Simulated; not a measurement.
## Geometry relaxation of Al3O2 (part 1 of 2)

The run: geometry relaxation of Al3O2 (Pn-3m, 10 atoms in the cell). Method and program: DFT PBE, scalar-relativistic, plane waves, PAW, no spin polarisation.

The structure was made by swapping elements on the sites of another compound; it need not be a known phase. It belongs to a series of runs on one base structure; here: Mg3P2 type (Pn-3m, No. 224). Figures and captions count atoms from 1; the log counts them from 0 in places.

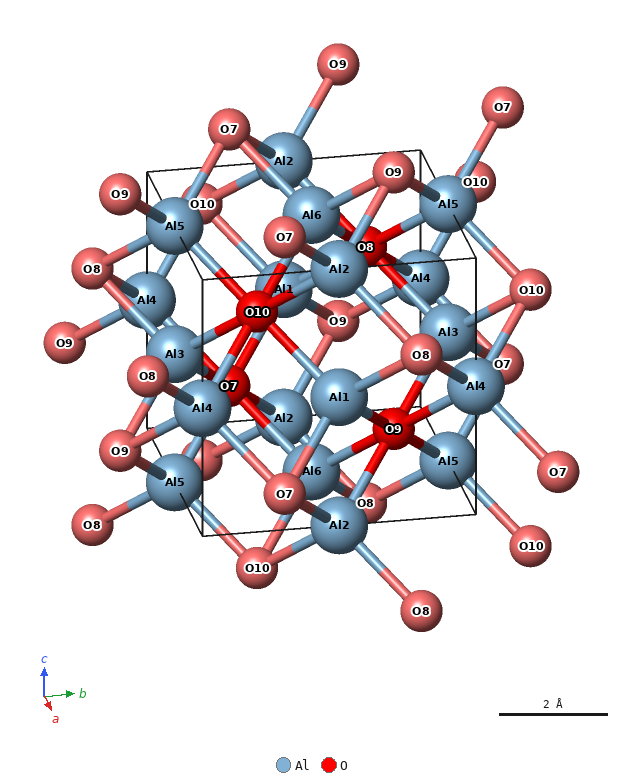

*The input geometry (ball-and-stick view of the cell of the calculation, seen at an oblique angle; neighbours outside the cell are drawn fainter; atoms are numbered from 1 in the order of the input).*

The input
```yaml
crystal:
  lattice:
    - [5.1692079883, 0.0, 0.0]
    - [0.0, 5.1692079883, 0.0]
    - [0.0, 0.0, 5.1692079883]
  atoms:
    - { symbol: Al, position: [0.0, 0.5, 0.5] }
    - { symbol: Al, position: [0.0, 0.5, 0.0] }
    - { symbol: Al, position: [0.5, 0.0, 0.5] }
    - { symbol: Al, position: [0.0, 0.0, 0.5] }
    - { symbol: Al, position: [0.5, 0.0, 0.0] }
    - { symbol: Al, position: [0.5, 0.5, 0.0] }
    - { symbol: O, position: [0.25, 0.25, 0.25] }
    - { symbol: O, position: [0.25, 0.75, 0.75] }
    - { symbol: O, position: [0.75, 0.75, 0.25] }
    - { symbol: O, position: [0.75, 0.25, 0.75] }
basis:
  ecutwfc: 420
kpoints:
  mp_grid: { grid: [4, 4, 4] }
hamiltonian:
  xc: pbe
scf:
  occupations: { method: gaussian, width: 0.1 }
  lower_state_search: "off"
output:
  forces: true
  stress: true
  eigenvalues: true
relax:
  adjacent_minimum: "off"
  f_tol: 0.04
  max_steps: 70
  cell: { stress_tol: 0.4 }
```

Run on 1 thread of Intel Xeon (Granite Rapids), 192 GiB of memory available, shared host.

Command:
```bash
dft run input.yaml --threads 1 --pin off --max-ram 2560MiB --backend cpu --events-out ev --progress --plain --runs-dir out
```

What the program printed
```
Engine: dft, x86_64-unknown-linux-gnu
Pseudopotentials: kind: paw
Pseudopotential: Al, paw, valence charge 3, recommended cutoff 420 eV (normal), Al.paw
Pseudopotential: O, paw, valence charge 6, recommended cutoff 420 eV (normal), O.paw
Functional definition: PBE
  parameter kappa = 0.804
  parameter beta = 0.06672455060314922
  exchange = pbe_x(kappa = kappa, mu = beta*pi^2/3)
  correlation = pbe_c(beta = beta)
Crystal: 10 atoms, lattice volume = 138.125 Å³
Basis set: ecut = 420 eV, 2721 PW (Γ), exchange–correlation on 72×72×72 points (8 copies of the dense FFT grid, shifted against one another)
Bands: 31, of which v1, the nominal top of the filled ones, is band 21 counted from 1 (20 counted from 0)
Symmetry: 48 space group operations
Space group: Pn-3m (ITA 224), of the structure as read, at distance tolerance 5.2e-5 Å
k-points: 10 of 64
Non-local potential: Al, projectors of the file, l = 0: 2, l = 1: 2, l = 2: 1
Non-local potential: O, projectors of the file, l = 0: 2, l = 1: 2, l = 2: 1
PAW form: soft (Blöchl's): semilocal exchange-correlation on the pseudo side does not see the compensation charge
PAW one-centre angular grid: Al, 110 points (default); XC on 64 Gauss nodes
PAW one-centre angular grid: O, 110 points (default); XC on 64 Gauss nodes
Initial density: superposition of atomic densities (neutral atoms: chi_scale 0, normalization atom), corrected by the library's trained network
Initial wavefunctions: pseudopotential atomic-orbital guess
Functional: x = pbe(κ = 0.804, μ = 0.2195149727645171), c = pbe(β = 0.06672455060314922)
SCF iter   1: F=—  HF=-5488.345422 eV  |F-HF|=—  |Δ(HF+E_count)|=         —  Δρ=8.08e-3  dr2=5.88e-2  ethr=1.77e-3  ⟨swp⟩=6.1  Hψ=1496  notcnv=0
preconditioner: auto → Kerker (q_TF=auto, 2.237 Å⁻¹)  [metal: Δε(μ)=0.016 eV  Ē_g=7.868 eV  σ=0.100 eV  W_gap=0.09  n_scr=26 (ndim 8)  ℏωp=18.4 eV  f_vac=0.003  D(μ)=10.04/eV (n_scr^D=92)]
SCF iter   2: F=—  HF=-5488.338627 eV  |F-HF|=—  |Δ(HF+E_count)|=   6.80e-3  Δρ=4.59e-3  dr2=2.52e-2  ethr=1.40e-4  ⟨swp⟩=1.0  Hψ=390  notcnv=0  defer=3
SCF iter   3: F=—  HF=-5488.333309 eV  |F-HF|=—  |Δ(HF+E_count)|=   5.32e-3  Δρ=7.68e-4  dr2=7.06e-4  ethr=6.01e-5  ⟨swp⟩=1.9  Hψ=394  notcnv=0  defer=3
SCF iter   4: F=—  HF=-5488.333174 eV  |F-HF|=—  |Δ(HF+E_count)|=   1.35e-4  Δρ=1.76e-4  dr2=3.88e-5  ethr=1.68e-6  ⟨swp⟩=2.1  Hψ=452  notcnv=0  defer=3
SCF iter   5: F=—  HF=-5488.333210 eV  |F-HF|=—  |Δ(HF+E_count)|=   3.61e-5  Δρ=3.45e-5  dr2=1.67e-6  ethr=9.24e-8  ⟨swp⟩=2.0  Hψ=456  notcnv=0  defer=3
SCF iter   6: F=—  HF=-5488.333212 eV  |F-HF|=—  |Δ(HF+E_count)|=   1.35e-6  Δρ=8.18e-6  dr2=1.37e-7  ethr=3.97e-9  ⟨swp⟩=2.1  Hψ=389  notcnv=0  defer=3
SCF iter   7: F=-5488.333212 eV  HF=-5488.333212 eV  |F-HF|=1.72e-8  |Δ(HF+E_count)|=   1.35e-7  Δρ=2.65e-6  dr2=1.90e-8  ethr=2.38e-10  ⟨swp⟩=9.2  Hψ=1393  notcnv=0
SCF 1 converged in 7 iterations: F = -5488.333212 eV  dr2 = 1.90e-8
  greatest PAW one-centre occupation: 0.891 electrons in one spin orbital (limit 2), on the O atom at site 6 (counted from 0), in its partial waves of l = 0
relax step   1: F+E_penalty+E_count = -5488.33321167 eV  Δ(F+E_penalty+E_count) = +0.000e0 eV  max|allowed force component| = 4.662e-18 eV/Å  Δτ_max = 0.0000 Å  P = +4.318 GPa  Ω = 138.125 Å³  (7 SCF iters, dr2 threshold 1.00e-7 eV, accepted)
Crystal: 10 atoms, lattice volume = 141.747 Å³
Basis set: ecut = 420 eV, 2777 PW (Γ), exchange–correlation on 72×72×72 points (8 copies of the dense FFT grid, shifted against one another)
Initial density: handed on by an earlier stage of this run
Initial wavefunctions: those handed on with the density
iter 1 solved again at ethr=1.58e-5 eV; its pass at ethr=3.10e-3 eV (dr2=6.62e-3 eV) is discarded
SCF iter   1: F=—  HF=-5488.399997 eV  |F-HF|=—  |Δ(HF+E_count)|=         —  Δρ=2.04e-3  dr2=6.33e-3  ethr=1.58e-5  ⟨swp⟩=1.4  Hψ=1607  notcnv=0
preconditioner: auto → Kerker (q_TF=auto, 2.228 Å⁻¹)  [metal: Δε(μ)=0.003 eV  Ē_g=7.703 eV  σ=0.100 eV  W_gap=0.02  n_scr=26 (ndim 8)  ℏωp=18.2 eV  f_vac=0.001  D(μ)=9.80/eV (n_scr^D=92)]
SCF iter   2: F=—  HF=-5488.398806 eV  |F-HF|=—  |Δ(HF+E_count)|=   1.19e-3  Δρ=1.13e-3  dr2=2.56e-3  ethr=1.51e-5  ⟨swp⟩=1.0  Hψ=310  notcnv=0
SCF iter   3: F=—  HF=-5488.398166 eV  |F-HF|=—  |Δ(HF+E_count)|=   6.40e-4  Δρ=2.64e-4  dr2=1.97e-4  ethr=6.10e-6  ⟨swp⟩=1.0  Hψ=310  notcnv=0
SCF iter   4: F=—  HF=-5488.398175 eV  |F-HF|=—  |Δ(HF+E_count)|=   8.27e-6  Δρ=7.27e-5  dr2=1.54e-5  ethr=4.68e-7  ⟨swp⟩=2.4  Hψ=419  notcnv=0
SCF iter   5: F=—  HF=-5488.398189 eV  |F-HF|=—  |Δ(HF+E_count)|=   1.39e-5  Δρ=2.73e-5  dr2=2.07e-6  ethr=3.66e-8  ⟨swp⟩=2.2  Hψ=442  notcnv=0
SCF iter   6: F=-5488.398191 eV  HF=-5488.398191 eV  |F-HF|=2.79e-8  |Δ(HF+E_count)|=   1.92e-6  Δρ=4.78e-6  dr2=3.48e-8  ethr=2.38e-9  ⟨swp⟩=6.1  Hψ=1307  notcnv=0
SCF 2 converged in 6 iterations: F = -5488.398191 eV  dr2 = 3.48e-8
  greatest PAW one-centre occupation: 0.891 electrons in one spin orbital (limit 2), on the O atom at site 9 (counted from 0), in its partial waves of l = 0
relax step   2: F+E_penalty+E_count = -5488.39819061 eV  Δ(F+E_penalty+E_count) = -6.498e-2 eV  max|allowed force component| = 1.169e-17 eV/Å  Δτ_max = 0.0000 Å  P = +2.127 GPa  Ω = 141.747 Å³  energy of the carried Pulay correction = -7.614e-3 eV  (6 SCF iters, dr2 threshold 1.00e-6 eV, accepted)
Crystal: 10 atoms, lattice volume = 145.450 Å³
Basis set: ecut = 420 eV, 2897 PW (Γ), exchange–correlation on 72×72×72 points (8 copies of the dense FFT grid, shifted against one another)
iter 1 solved again at ethr=1.50e-5 eV; its pass at ethr=3.10e-3 eV (dr2=6.30e-3 eV) is discarded
SCF iter   1: F=—  HF=-5488.417462 eV  |F-HF|=—  |Δ(HF+E_count)|=         —  Δρ=1.98e-3  dr2=5.99e-3  ethr=1.50e-5  ⟨swp⟩=1.5  Hψ=1619  notcnv=0
preconditioner: auto → Kerker (q_TF=auto, 2.218 Å⁻¹)  [metal: Δε(μ)=0.075 eV  Ē_g=7.564 eV  σ=0.100 eV  W_gap=0.36  n_scr=26 (ndim 8)  ℏωp=18.0 eV  f_vac=0.001  D(μ)=9.97/eV (n_scr^D=92)]
SCF iter   2: F=—  HF=-5488.416373 eV  |F-HF|=—  |Δ(HF+E_count)|=   1.09e-3  Δρ=1.08e-3  dr2=2.38e-3  ethr=1.43e-5  ⟨swp⟩=1.0  Hψ=310  notcnv=0
SCF iter   3: F=—  HF=-5488.415808 eV  |F-HF|=—  |Δ(HF+E_count)|=   5.64e-4  Δρ=2.56e-4  dr2=1.94e-4  ethr=5.66e-6  ⟨swp⟩=1.0  Hψ=310  notcnv=0
SCF iter   4: F=—  HF=-5488.415789 eV  |F-HF|=—  |Δ(HF+E_count)|=   1.97e-5  Δρ=7.07e-5  dr2=1.51e-5  ethr=4.62e-7  ⟨swp⟩=2.3  Hψ=428  notcnv=0
SCF iter   5: F=—  HF=-5488.415803 eV  |F-HF|=—  |Δ(HF+E_count)|=   1.41e-5  Δρ=2.59e-5  dr2=1.95e-6  ethr=3.58e-8  ⟨swp⟩=2.2  Hψ=444  notcnv=0
SCF iter   6: F=-5488.415805 eV  HF=-5488.415805 eV  |F-HF|=2.96e-8  |Δ(HF+E_count)|=   1.93e-6  Δρ=4.63e-6  dr2=3.52e-8  ethr=2.38e-9  ⟨swp⟩=6.0  Hψ=1277  notcnv=0
SCF 3 converged in 6 iterations: F = -5488.415805 eV  dr2 = 3.52e-8
  greatest PAW one-centre occupation: 0.890 electrons in one spin orbital (limit 2), on the O atom at site 7 (counted from 0), in its partial waves of l = 0
relax step   3: F+E_penalty+E_count = -5488.41580481 eV  Δ(F+E_penalty+E_count) = -1.761e-2 eV  max|allowed force component| = 1.469e-17 eV/Å  Δτ_max = 0.0000 Å  P = +0.102 GPa  Ω = 145.450 Å³  energy of the carried Pulay correction = -1.520e-2 eV  (6 SCF iters, dr2 threshold 1.00e-6 eV, accepted)
Initial wavefunctions: pseudopotential atomic-orbital guess (no wavefunctions were taken with the density)
iter 1 solved again at ethr=4.41e-7 eV; its pass at ethr=3.10e-3 eV (dr2=1.85e-4 eV) is discarded
SCF iter   1: F=—  HF=-5488.436153 eV  |F-HF|=—  |Δ(HF+E_count)|=         —  Δρ=3.92e-4  dr2=3.32e-5  ethr=4.41e-7  ⟨swp⟩=3.0  Hψ=2252  notcnv=0
preconditioner: auto → Kerker (q_TF=auto, 2.218 Å⁻¹)  [metal: Δε(μ)=0.073 eV  Ē_g=7.564 eV  σ=0.100 eV  W_gap=0.35  n_scr=26 (ndim 8)  ℏωp=18.0 eV  f_vac=0.001  D(μ)=9.96/eV (n_scr^D=92)]
SCF iter   2: F=—  HF=-5488.436416 eV  |F-HF|=—  |Δ(HF+E_count)|=   2.63e-4  Δρ=1.87e-4  dr2=5.50e-6  ethr=7.91e-8  ⟨swp⟩=2.9  Hψ=539  notcnv=0
SCF iter   3: F=—  HF=-5488.436518 eV  |F-HF|=—  |Δ(HF+E_count)|=   1.02e-4  Δρ=2.96e-5  dr2=2.93e-7  ethr=1.31e-8  ⟨swp⟩=2.0  Hψ=501  notcnv=0
iter 4 did not close the SCF: its close was put off for the readings that it lacked (scf_convergence_deferred on its scf_iter line)
SCF iter   4: F=-5488.436520 eV  HF=-5488.436520 eV  |F-HF|=1.34e-9  |Δ(HF+E_count)|=   1.82e-6  Δρ=1.46e-6  dr2=4.36e-9  ethr=6.97e-10  ⟨swp⟩=2.8  Hψ=560  notcnv=0
iter 5 did not close the SCF: its close was put off for the readings that it lacked (scf_convergence_deferred on its scf_iter line)
SCF iter   5: F=-5488.436520 eV  HF=-5488.436520 eV  |F-HF|=1.09e-10  |Δ(HF+E_count)|=   1.99e-9  Δρ=5.19e-7  dr2=1.03e-9  ethr=1.04e-11  ⟨swp⟩=2.1  Hψ=421  notcnv=0
SCF iter   6: F=-5488.436520 eV  HF=-5488.436520 eV  |F-HF|=4.73e-11  |Δ(HF+E_count)|=  2.20e-10  Δρ=1.92e-7  dr2=1.39e-10  ethr=2.45e-12  ⟨swp⟩=2.7  Hψ=1009  notcnv=0
SCF 4 converged in 6 iterations: F = -5488.436520 eV  dr2 = 1.39e-10
  greatest PAW one-centre occupation: 0.890 electrons in one spin orbital (limit 2), on the O atom at site 8 (counted from 0), in its partial waves of l = 0
relax step   4: F+E_penalty+E_count = -5488.43651983 eV  Δ(F+E_penalty+E_count) = -2.072e-2 eV  max|allowed force component| = 1.229e-17 eV/Å  Δτ_max = 0.0000 Å  P = +0.356 GPa  Ω = 145.450 Å³  stress off target by 3.56e-1 GPa  SCF on the basis re-selected at this cell (its energy is not comparable with the rows above)  (6 SCF iters)
```

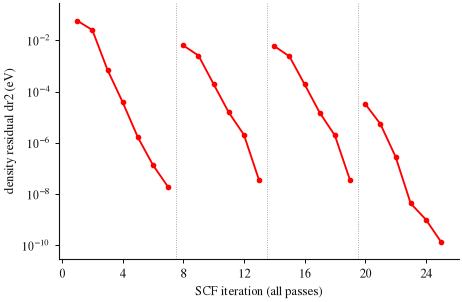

*Convergence of the self-consistent field: density residual dr2 against the SCF iteration. The dotted lines part the SCF passes of the relaxation: geometry steps, rejected trials and re-solves on a re-selected basis.*

The passes take 7, 6, 6 and 6 iterations.

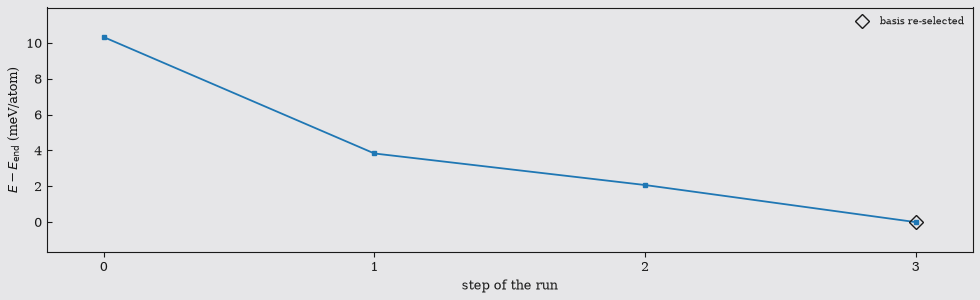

*Progress of the relaxation, step by step (the first geometry is step 0 here and step 1 in the log).*

The PBE cell relaxation behind this (10 atoms in its input) took 7 s of wall time on one thread of Intel Xeon 6975P-C (Granite Rapids). The machine was shared with other jobs. The program was a development build.
